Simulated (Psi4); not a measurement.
Property calculation of CH₅Bi

- system: CH₅Bi, SMILES [H][Bi]([H])[CH3]
- method: HF/def2-TZVPPD, RHF, core potentials def2 (Psi4 1.11)

The geometry comes from this level: GFN2-xTB.

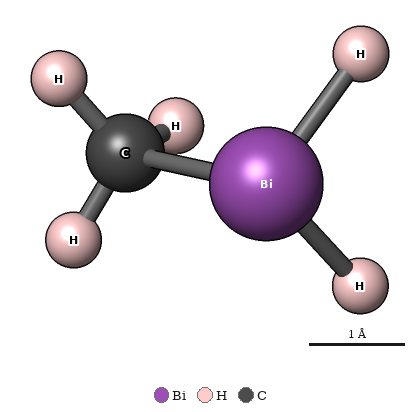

Fig. 1: The input geometry (ball-and-stick view, seen at a tilt). Sticks mark near contacts.

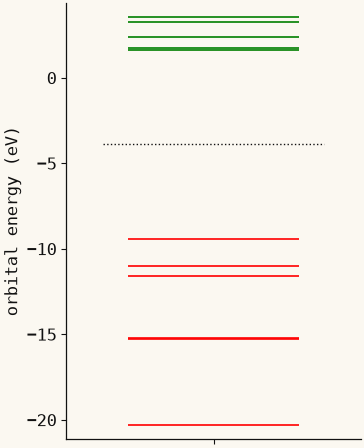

Fig. 2: Orbital energies near the frontier; the dotted line parts filled from empty levels, and levels within 0.02 eV of each other stand side by side. Highest filled −9.43 eV, lowest empty 1.64 eV, 11.07 eV apart.

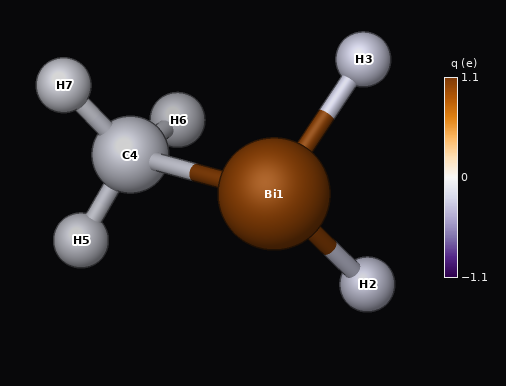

Fig. 3: Löwdin charges, as the colour of each atom (ball-and-stick view, seen at a tilt; atoms are numbered from 1 in the order of the input). By element: Bi +1.05, H −0.26 to −0.13 and C −0.16 e.

The input and output of the run follow.

Input file (calc.dat):
```
memory 1.6 GB

molecule system {
  0 1
  Bi     0.489000     0.897280     1.079590
  H      1.949360     0.881040     0.067260
  H     -0.196680     2.135940     0.005290
  C     -0.448680    -0.777580    -0.142190
  H      0.092810    -1.697710     0.030720
  H     -0.403630    -0.527990    -1.191140
  H     -1.482190    -0.910980     0.150470
  units angstrom
  no_reorient
  no_com
}

set {
  basis    def2-TZVPPD
  scf_type mem_df
}

energy_value, wavefunction = energy('hf', return_wfn=True)
oeprop(wavefunction, 'MAYER_INDICES', 'LOWDIN_CHARGES', 'MULTIPOLE(3)', title='HF')
print_variables()
```

Run as:
```bash
psi4 -i calc.dat -o calc.out -n 1
```

Log:
```
Psi4 1.11 release

   => Loading Basis Set <=

    Name: DEF2-TZVPPD
    Role: ORBITAL
    Keyword: BASIS

    !!!  WARNING: ECP capability is in beta. Please check occupations closely.  !!!

         ---------------------------------------------------------
                                   SCF
                              RHF Reference
                        1 Threads,   1525 MiB Core
         ---------------------------------------------------------

  ==> Geometry <==

    Molecular point group: c1
    Full point group: C1

    Geometry (in Angstrom), charge = 0, multiplicity = 1:

       Center              X                  Y                   Z               Mass
    ------------   -----------------  -----------------  -----------------  -----------------
         BI           0.489000000000     0.897280000000     1.079590000000   208.980399100000
         H            1.949360000000     0.881040000000     0.067260000000     1.007825032230
         H           -0.196680000000     2.135940000000     0.005290000000     1.007825032230
         C           -0.448680000000    -0.777580000000    -0.142190000000    12.000000000000
         H            0.092810000000    -1.697710000000     0.030720000000     1.007825032230
         H           -0.403630000000    -0.527990000000    -1.191140000000     1.007825032230
         H           -1.482190000000    -0.910980000000     0.150470000000     1.007825032230

  Running in c1 symmetry.

  Rotational constants: A =      1.20276  B =      0.03516  C =      0.03482 [cm^-1]
  Rotational constants: A =  36057.84625  B =   1053.98527  C =   1043.87195 [MHz]
  Nuclear repulsion =   71.754712115866283

  Charge       = 0
  Multiplicity = 1
  Electrons    = 34
  Nalpha       = 17
  Nbeta        = 17

  ==> Algorithm <==

  SCF Algorithm Type is MEM_DF.
  DIIS enabled.
  MOM disabled.
  Fractional occupation disabled.
  Guess Type is SAD.
  Energy threshold   = 1.00e-06
  Density threshold  = 1.00e-06
  Integral threshold = 1.00e-12

  ==> Primary Basis <==

  Basis Set: DEF2-TZVPPD
    Blend: DEF2-TZVPPD
    Number of shells: 66
    Number of basis functions: 178
    Number of Cartesian functions: 199
    Spherical Harmonics?: true
    Max angular momentum: 3

  Core potential: DEF2-TZVPPD
    Number of shells: 4
    Number of ECP primitives: 18
    Number of ECP core electrons: 60
    Max angular momentum: 3

   => Loading Basis Set <=

    Name: (DEF2-TZVPPD AUX)
    Role: JKFIT
    Keyword: DF_BASIS_SCF

  ==> Integral Setup <==

  DFHelper Memory: AOs need 0.108 GiB; user supplied 1.118 GiB.
  SCF_SUBTYPE=INCORE selected. In-core MEM_DF algorithm will be used.
  Using in-core AOs.

  ==> MemDFJK: Density-Fitted J/K Matrices <==

    J tasked:                   Yes
    K tasked:                   Yes
    wK tasked:                   No
    Memory [MiB]:              1144
    Algorithm:                 Core
    Schwarz Cutoff:           1E-12
    Mask sparsity (%):       0.9910
    Fitting Condition:        1E-10

   => Auxiliary Basis Set <=

  Basis Set: (DEF2-TZVPPD AUX)
    Blend: DEF2-UNIVERSAL-JKFIT
    Number of shells: 108
    Number of basis functions: 416
    Number of Cartesian functions: 550
    Spherical Harmonics?: true
    Max angular momentum: 6

  Minimum eigenvalue in the overlap matrix is 3.5857972744E-05.
  Reciprocal condition number of the overlap matrix is 3.7350062403E-06.
    Using symmetric orthogonalization.

  ==> Pre-Iterations <==

  SCF Guess: Superposition of Atomic Densities via on-the-fly atomic UHF (no occupation information).

   -------------------------
    Irrep   Nso     Nmo
   -------------------------
     A        178     178
   -------------------------
    Total     178     178
   -------------------------

  ==> Iterations <==

                           Total Energy        Delta E     RMS |[F,P]|

   @DF-RHF iter SAD:  -252.25705740557783   -2.52257e+02   0.00000e+00
   @DF-RHF iter   1:  -254.10372302757543   -1.84667e+00   3.61818e-03 ADIIS/DIIS
   @DF-RHF iter   2:  -254.26912775919524   -1.65405e-01   2.00345e-03 ADIIS/DIIS
   @DF-RHF iter   3:  -254.31398942679397   -4.48617e-02   2.71975e-04 ADIIS/DIIS
   @DF-RHF iter   4:  -254.31537595027967   -1.38652e-03   1.23301e-04 ADIIS/DIIS
   @DF-RHF iter   5:  -254.31572473262543   -3.48782e-04   2.30969e-05 DIIS
   @DF-RHF iter   6:  -254.31575721578875   -3.24832e-05   6.46014e-06 DIIS
   @DF-RHF iter   7:  -254.31575919941568   -1.98363e-06   2.24319e-06 DIIS
   @DF-RHF iter   8:  -254.31575942350679   -2.24091e-07   8.03505e-07 DIIS
  Energy and wave function converged.

  ==> Post-Iterations <==

    Orbital Energies [Eh]
    ---------------------

    Doubly Occupied:

       1A    -11.220467     2A     -6.675451     3A     -4.254451
       4A     -4.253812     5A     -4.249643     6A     -1.314491
       7A     -1.312893     8A     -1.305655     9A     -1.305526
      10A     -1.301498    11A     -0.935784    12A     -0.746879
      13A     -0.560414    14A     -0.559494    15A     -0.425476
      16A     -0.404668    17A     -0.346388

    Virtual:

      18A      0.060095    19A      0.064593    20A      0.088221
      21A      0.120317    22A      0.130209    23A      0.138412
      24A      0.141575    25A      0.149855    26A      0.151038
      27A      0.191306    28A      0.194413    29A      0.203881
      30A      0.204514    31A      0.220383    32A      0.234497
      33A      0.240490    34A      0.242462    35A      0.299875
      36A      0.308324    37A      0.324848    38A      0.336244
      39A      0.339771    40A      0.360095    41A      0.371768
      42A      0.383147    43A      0.394475    44A      0.400021
      45A      0.407516    46A      0.424488    47A      0.436840
      48A      0.438587    49A      0.445836    50A      0.462405
      51A      0.478132    52A      0.501767    53A      0.506219
      54A      0.530408    55A      0.543113    56A      0.555400
      57A      0.585546    58A      0.595793    59A      0.605281
      60A      0.656051    61A      0.657484    62A      0.692522
      63A      0.732320    64A      0.739799    65A      0.803407
      66A      0.860332    67A      0.875863    68A      0.885248
      69A      0.892133    70A      0.902018    71A      0.927596
      72A      0.966566    73A      1.011101    74A      1.025202
      75A      1.034926    76A      1.105927    77A      1.127903
      78A      1.178170    79A      1.218013    80A      1.224594
      81A      1.238762    82A      1.262015    83A      1.294939
      84A      1.311193    85A      1.315299    86A      1.332235
      87A      1.371185    88A      1.373922    89A      1.406001
      90A      1.458856    91A      1.494178    92A      1.499576
      93A      1.507938    94A      1.517629    95A      1.530994
      96A      1.556566    97A      1.711409    98A      1.713184
      99A      1.727250   100A      1.771478   101A      1.820953
     102A      1.848749   103A      1.947775   104A      2.056549
     105A      2.176760   106A      2.189062   107A      2.441278
     108A      2.451561   109A      2.503156   110A      2.521432
     111A      2.532872   112A      2.642864   113A      2.733088
     114A      2.779994   115A      3.015660   116A      3.022519
     117A      3.032186   118A      3.054148   119A      3.116536
     120A      3.134236   121A      3.205214   122A      3.224902
     123A      3.248129   124A      3.306391   125A      3.329796
     126A      3.465217   127A      3.474977   128A      3.505331
     129A      3.541868   130A      3.543715   131A      3.594743
     132A      3.643123   133A      3.664049   134A      3.678897
     135A      3.723752   136A      3.728099   137A      3.771486
     138A      3.810502   139A      3.855702   140A      3.903055
     141A      3.936870   142A      3.938659   143A      4.075091
     144A      4.160665   145A      4.185414   146A      4.211252
     147A      4.231152   148A      4.256032   149A      4.275965
     150A      4.304897   151A      4.368966   152A      4.383796
     153A      4.399469   154A      4.427674   155A      4.476253
     156A      4.565075   157A      4.571760   158A      4.611561
     159A      4.804604   160A      4.842925   161A      4.969226
     162A      4.970709   163A      5.005491   164A      5.463733
     165A      5.465361   166A      5.520263   167A      5.577682
     168A      5.677819   169A      5.740460   170A      5.742597
     171A      6.024848   172A      6.034528   173A     24.538891
     174A     36.005030   175A     36.124386   176A     36.138146
     177A     36.619099   178A    120.635769

    Final Occupation by Irrep:
              A
    DOCC [    17 ]
    NA   [    17 ]
    NB   [    17 ]

  @DF-RHF Final Energy:  -254.31575942350679

   => Energetics <=

    Nuclear Repulsion Energy =             71.7547121158662833
    One-Electron Energy =                -569.7949830763232058
    Two-Electron Energy =                 243.7245115369501605
    Total Energy =                       -254.3157594235067904

Computation Completed

Properties will be evaluated at   0.000000,   0.000000,   0.000000 [a0]

Properties computed using the SCF density matrix

 Multipole Moments:

 ------------------------------------------------------------------------------------
     Multipole            Electronic (a.u.)      Nuclear  (a.u.)        Total (a.u.)
 ------------------------------------------------------------------------------------

 L = 1.  Multiply by 2.5417464519 to convert [e a0] to [Debye]
 Dipole X            :        -16.2290532           16.0902432           -0.1388100
 Dipole Y            :        -30.1791301           29.9564299           -0.2227002
 Dipole Z            :        -43.2579815           43.5393466            0.2813651
 Magnitude           :                                                    0.3847466

 ------------------------------------------------------------------------------------

	total time  =          4 seconds =       0.07 minutes

Properties will be evaluated at   0.000000,   0.000000,   0.000000 [a0]

Properties computed using the HF density matrix

 Multipole Moments:

 ------------------------------------------------------------------------------------
     Multipole            Electronic (a.u.)      Nuclear  (a.u.)        Total (a.u.)
 ------------------------------------------------------------------------------------

 L = 1.  Multiply by 2.5417464519 to convert [e a0] to [Debye]
 Dipole X            :        -16.2290532           16.0902432           -0.1388100
 Dipole Y            :        -30.1791301           29.9564299           -0.2227002
 Dipole Z            :        -43.2579815           43.5393466            0.2813651
 Magnitude           :                                                    0.3847466

 L = 2.  Multiply by 1.3450342976 to convert [e a0^2] to [Debye ang]
 Quadrupole XX       :        -75.2752574           46.1194843          -29.1557730
 Quadrupole XY       :        -53.4858154           53.1666444           -0.3191710
 Quadrupole XZ       :        -45.9560986           46.1224982            0.1663996
 Quadrupole YY       :       -141.8961177          112.3981746          -29.4979431
 Quadrupole YZ       :        -83.4718004           83.7543172            0.2825168
 Quadrupole ZZ       :       -130.2968391          101.3293015          -28.9675376
 Traceless XX        :         40.5474807          -40.4961692            0.0513115
 Traceless YY        :        -26.0733796           25.7825211           -0.2908585
 Traceless ZZ        :        -14.4741011           14.7136481            0.2395470

 L = 3.  Multiply by 0.7117614979 to convert [e a0^3] to [Debye ang^2]
 Octupole XXX        :        -99.9632165           42.0167944          -57.9464221
 Octupole XXY        :        -69.1588719           35.9297394          -33.2291325
 Octupole XXZ        :        -79.4937253           41.5584568          -37.9352686
 Octupole XYY        :        -61.2272512           47.0234607          -14.2037905
 Octupole XYZ        :        -71.2015046           71.9037622            0.7022576
 Octupole XZZ        :       -101.8128903           84.0625183          -17.7503720
 Octupole YYY        :       -223.6058072          124.3497844          -99.2560228
 Octupole YYZ        :       -168.3082037          131.1420055          -37.1661982
 Octupole YZZ        :       -189.3477493          156.5047291          -32.8430202
 Octupole ZZZ        :       -313.9215956          183.8035489         -130.1180467

 ------------------------------------------------------------------------------------
  Lowdin Charges: (a.u.)
   Center  Symbol    Alpha    Beta     Spin     Total
       1    BI    10.97320 10.97320  0.00000  1.05360
       2     H     0.62734  0.62734  0.00000 -0.25467
       3     H     0.62755  0.62755  0.00000 -0.25511
       4     C     3.08007  3.08007  0.00000 -0.16013
       5     H     0.56451  0.56451  0.00000 -0.12901
       6     H     0.56306  0.56306  0.00000 -0.12611
       7     H     0.56428  0.56428  0.00000 -0.12857

  Total alpha = 17.00000, Total beta = 17.00000, Total charge = -0.00000

  Mayer Bond Indices:

  Irrep: 1 Size: 7 x 7

                 1                   2                   3                   4                   5

    1     0.00000000000000     0.96000466797026     0.96085332360903     0.89350550646838     0.01364525988002
    2     0.96000466797026     0.00000000000000    -0.00663474332397    -0.01004196187014    -0.00297445315844
    3     0.96085332360903    -0.00663474332397     0.00000000000000    -0.01145346850722     0.00596173473410
    4     0.89350550646838    -0.01004196187014    -0.01145346850722     0.00000000000000     1.00625769612315
    5     0.01364525988002    -0.00297445315844     0.00596173473410     1.00625769612315     0.00000000000000
    6     0.01168877943885    -0.00666783680676    -0.00709845167465     1.00211839982004     0.02300083171326
    7     0.01266387864092     0.00634152629474    -0.00243265344120     1.00633072336697     0.02344776180018

                 6                   7

    1     0.01168877943885     0.01266387864092
    2    -0.00666783680676     0.00634152629474
    3    -0.00709845167465    -0.00243265344120
    4     1.00211839982004     1.00633072336697
    5     0.02300083171326     0.02344776180018
    6     0.00000000000000     0.02476883715580
    7     0.02476883715580     0.00000000000000

  Atomic Valences:

 #  #
 Irrep: 1
      1:    2.852361416007466
      2:    0.940027199105690
      3:    0.939195741396092
      4:    3.886716895401177
      5:    1.069338831092282
      6:    1.047810559646541
      7:    1.071120073817406

  Variable Map:
  ----------------------------------------------------------------------------
  "CURRENT ENERGY"           =>    -254.315759423507
  "CURRENT REFERENCE ENERGY" =>    -254.315759423507
  "DD SOLVATION ENERGY"      =>       0.000000000000
  "HF KINETIC ENERGY"        =>     109.635734173899
  "HF POTENTIAL ENERGY"      =>    -363.951493597405
  "HF TOTAL ENERGY"          =>    -254.315759423507
  "HF VIRIAL RATIO"          =>       3.319642964402
  "NUCLEAR REPULSION ENERGY" =>      71.754712115866
  "ONE-ELECTRON ENERGY"      =>    -569.794983076323
  "PCM POLARIZATION ENERGY"  =>       0.000000000000
  "PE ENERGY"                =>       0.000000000000
  "SCF ITERATION ENERGY"     =>    -254.315759423507
  "SCF ITERATIONS"           =>       8.000000000000
  "SCF TOTAL ENERGY"         =>    -254.315759423507
  "TWO-ELECTRON ENERGY"      =>     243.724511536950

  Array Variable Map:
  ----------------------------------------------------------------------------
  "CURRENT DIPOLE"           =>      -0.138810027875 ... 0.281365121636 1 by 3
  "HF DIPOLE"                =>      -0.138810027875 ... 0.281365121636 1 by 3
  "HF OCTUPOLE"              =>     -57.946422094450 ... -130.118046673467 1 by 10
  "HF QUADRUPOLE"            =>     -29.155773038765 ... -28.967537572208 1 by 6
  "SCF DIPOLE"               =>      -0.138810027875 ... 0.281365121636 1 by 3
  "SCF TOTAL ENERGIES"       =>    -252.257057405578 ... -254.315759423507 1 by 9

    Psi4 run time: 0:00:04.56
```

Key numbers:

- outcome: converged
- total energy: −254.315759 hartree
- basis functions: 178
- HOMO: −9.43 eV
- LUMO: 1.64 eV
- dipole moment: 0.98 D
- hardware: 1 thread of Intel Xeon (Sapphire Rapids), 16 GiB of memory available, shared host
- wall time: 6.6 s
- peak memory: 0.31 GiB
